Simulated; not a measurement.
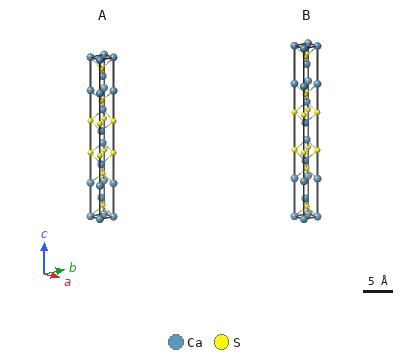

Two geometries of a crystal of Ca$_{3}$S$_{2}$ (built on the tetradymite_166 type) (coarse preliminary run), drawn at one scale. One is the start of a relaxation, the other its converged end. Style: ball-and-stick. Shown: the conventional cell (3 times the calculation's cell), slightly off an axis. Lengths and directions refer to the drawn axes.

Method: DFT PBE, scalar-relativistic, plane waves, PAW. Set-up: plane-wave cutoff 420 eV; k-point mesh 6 × 6 × 6; occupations gaussian; smearing width 0.1 eV; no spin polarisation; cell and atoms relaxed; force threshold 0.04 eV/Å; at most 70 steps.

Which geometry has the lower energy?

Answer. Structure B is the relaxed one. Case: anti-tetradymite type (R-3m, No. 166). The largest moves relative to the cell, 0.38 Å, are those of Ca atoms. Largest moves by element: Ca 0.38 Å, S 0.32 Å. Cell: a = b 4.001 → 3.998 Å (−0.1 %), c 27.818 → 29.813 Å (+7.2 %). Volume +7.0 %. Some distances before and after: Ca–Ca 3.319 → 4.030 Å, Ca–S 2.962 → 2.849 Å, Ca–S 2.804 → 2.835 Å. Bond angles that change, for instance: S–Ca–S 85.0° → 89.1°, Ca–S–Ca 85.0° → 89.1°, S–Ca–S 95.0° → 90.9°. The space group stays R-3m (No. 166). Over 5 accepted moves (6 points after the start) the energy falls by 1.120 eV per cell of the calculation. The largest force component goes from 2.2 to 0.013 eV/Å. The pressure goes from 2.36 to 0.06 GPa. The SCF was repeated once at an unchanged geometry on a basis and grid sized afresh for the cell, which shifted the energy by 0.4 meV per cell of the calculation at most. The run took 33 s on 1 thread of Intel(R) Xeon(R) CPU @ 2.60GHz (Ice Lake), with other jobs on the host, peak memory 0.45 GiB.

Limits of the set-up: layers or molecules are held without a dispersion correction, so their spacing is unreliable.
